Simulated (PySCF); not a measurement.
# Run report: C₂H₃FO (charge +1), single-point calculation

System: C₂H₃FO, charge +1, multiplicity 2.
Method: HF/def2-SVP, UHF (PySCF 2.14.0).

The geometry is that of the parent species in another charge or spin state. The geometry comes from this level: GFN2-xTB.

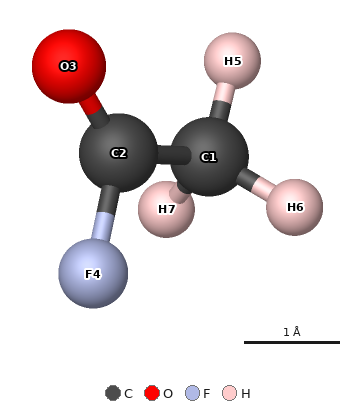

The structure (ball-and-stick view, seen at a tilt; atoms are numbered from 1 in the order of the input). Bond lengths as drawn: C–C 1.48 Å, C–F 1.37 Å, C–H 1.09 Å and C–O 1.18 Å.

**Input file (input.py)**
```python
from pyscf import gto, scf

mol = gto.Mole()
mol.atom = [
    ('C', (0.487480, 0.014070, 0.446580)),
    ('C', (-0.696460, -0.034420, -0.448050)),
    ('O', (-1.843570, -0.137060, -0.201820)),
    ('F', (-0.304710, 0.066810, -1.755740)),
    ('H', (0.179210, -0.110540, 1.479800)),
    ('H', (1.186800, -0.769790, 0.161010)),
    ('H', (0.991240, 0.970930, 0.318210)),
]
mol.basis = 'def2-svp'
mol.verbose = 3
mol.spin = 1
mol.charge = 1
mol.max_memory = 1860
mol.build()

myscf = scf.UHF(mol)
myscf.conv_tol = 0.001
myscf.kernel()

e_tot = myscf.e_tot
print(f'total energy: {e_tot:.8f} hartree')
```

Machine: 1 thread of Arm Neoverse V1, 24 GiB of memory available, shared host.

Command:
```bash
OMP_NUM_THREADS=1 python input.py
```

**Output**
```
WARN: HOMO -0.404098945408063 >= LUMO -0.404098945408063

converged SCF energy = -251.211846728593  <S^2> = 0.76800576  2S+1 = 2.0179254
total energy: -251.21184673 hartree
```

**Summary**

```csv
quantity,value
outcome,converged
total energy,−251.211847 hartree
basis functions,71
⟨S²⟩,0.768
wall time,1.2 s
peak memory,0.12 GiB
```

**Notes**

The record of the run, not the program, notes: dipole of an ion depends on the origin.
